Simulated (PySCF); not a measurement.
## Electronic structure of C4H11NSSi2 (SMILES [H]/N=C/C(=C/[SiH2][SiH3])SC) in real space

Input

```
{"job": {"kind": "nmr", "xc": "PBE0", "basis": "pcSseg-1"}, "charge": 0, "multiplicity": 1}
C     -2.110636    -1.559166     0.892610
S     -0.419602    -1.526780     0.216563
C     -0.553110    -0.015679    -0.731577
C     -1.348722    -0.113137    -1.945313
N     -1.601749     0.914060    -2.632780
C      0.086964     1.086074    -0.331025
Si     1.159416     1.181033     1.210715
Si     3.202265     0.162109     0.826612
H     -2.256239    -0.683954     1.519369
H     -2.196124    -2.466450     1.481160
H     -2.832226    -1.570169     0.080859
H     -1.680931    -1.131652    -2.194024
H     -2.151420     0.749195    -3.472242
H     -0.013970     1.947289    -0.979303
H      1.245041     2.621904     1.496609
H      0.396086     0.602298     2.324430
H      4.103941     0.380890     1.961453
H      3.086847    -1.281724     0.622983
H      3.874365     0.713112    -0.354561
```

Command:

```sh
OMP_NUM_THREADS=1 python probes_run.py task.json out
```

Geometry: GFN2-xTB.

Level of theory: PBE0/pcSseg-1, SCF density, gas phase, non-relativistic (PySCF 2.14.0).

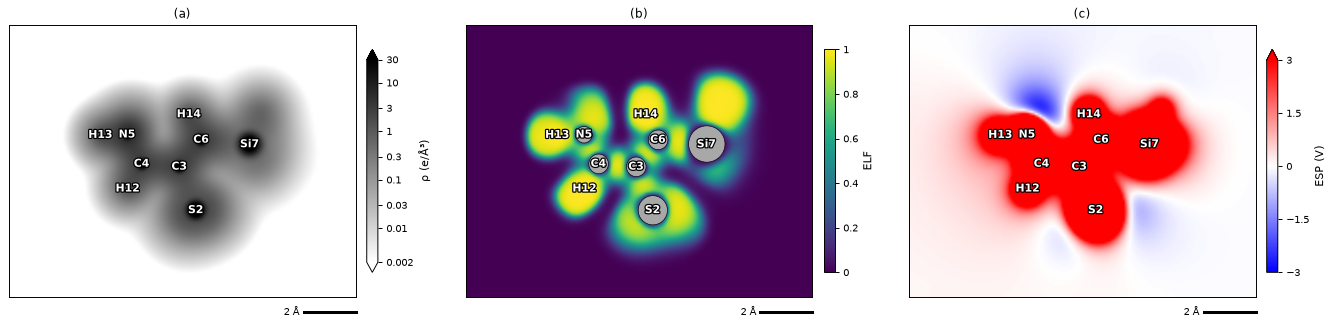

Figure 1. (a) total electron density; (b) ELF; (c) electrostatic potential on the plane of atoms C3, C6 and Si7. Grey discs cover the atomic cores in the ELF map.

Question: Interpret the plot.

Answer: Atoms in the plane: S, C, N, Si and H. C–N (1.26 Å): ρ is about 2.8 e/Å³ halfway; the ELF peaks at about 0.90 between the atoms: a short, multiple covalent bond. C–C (1.34 Å): ρ at the midpoint is about 2.3 e/Å³; the ELF peaks at about 0.90 between the atoms: a multiple bond. C–S (1.79 Å): ρ is about 1.3 e/Å³ halfway; the ELF peaks at about 0.95 between the atoms, as expected for a covalent bond. C–Si (1.88 Å): the density is about 0.93 e/Å³ at the midpoint; the ELF peaks at about 0.95 between the atoms, as expected for a covalent bond. N–H (1.02 Å): the density is about 2.8 e/Å³ at the midpoint; the ELF climbs to about 1 towards the hydrogen, as it does in any bond to H (a covalent bond by its length). The ELF also peaks beside S2 and N5, away from the bonds: lone-pair regions. In this plane, outside the dense part of the molecule, the potential is most negative (−2.5 V) near N5.

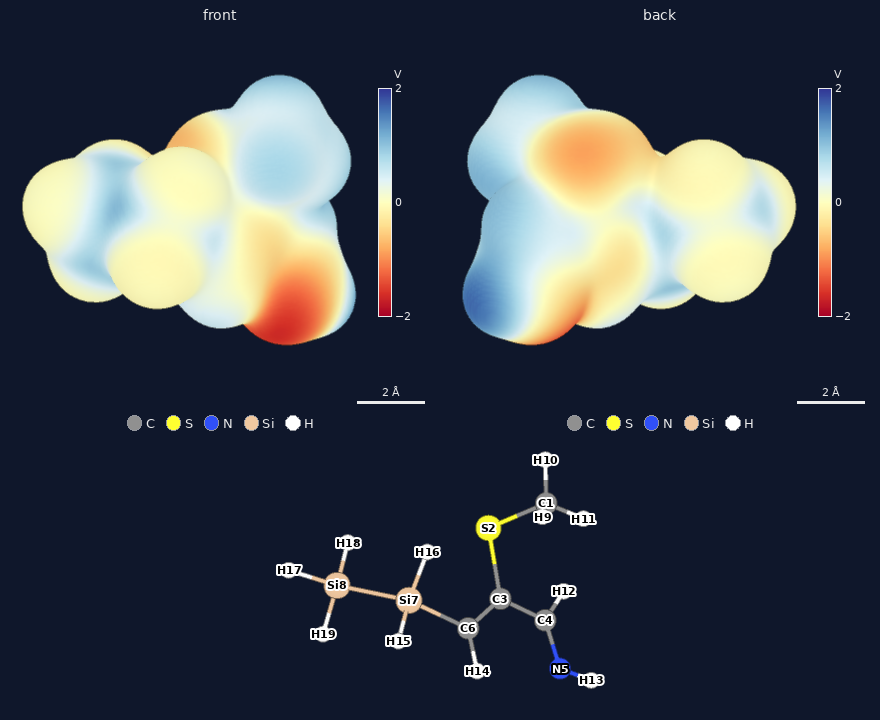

Figure 2. The molecular electrostatic potential painted on the density surface at 0.002 e/bohr³, seen from the front and from behind; the colour scale runs from red (negative) to blue (positive). The bare structure is drawn below in the same view.

Question: Describe the electrostatic potential map.

Answer: The most negative region (about −1.6 V) lies over N5, the most positive (about +1.6 V) over H13. N5 is a likely acceptor of a hydrogen bond.

Question: How polar is the molecule by this calculation?

Answer: Its dipole moment is 2.16 D.

The PBE0/pcSseg-1 NMR shielding run behind this (19 atoms in its input) took 1.8 min of wall time on one thread of Arm Neoverse N1, with a peak memory of 1 GiB. The host was shared with other jobs.
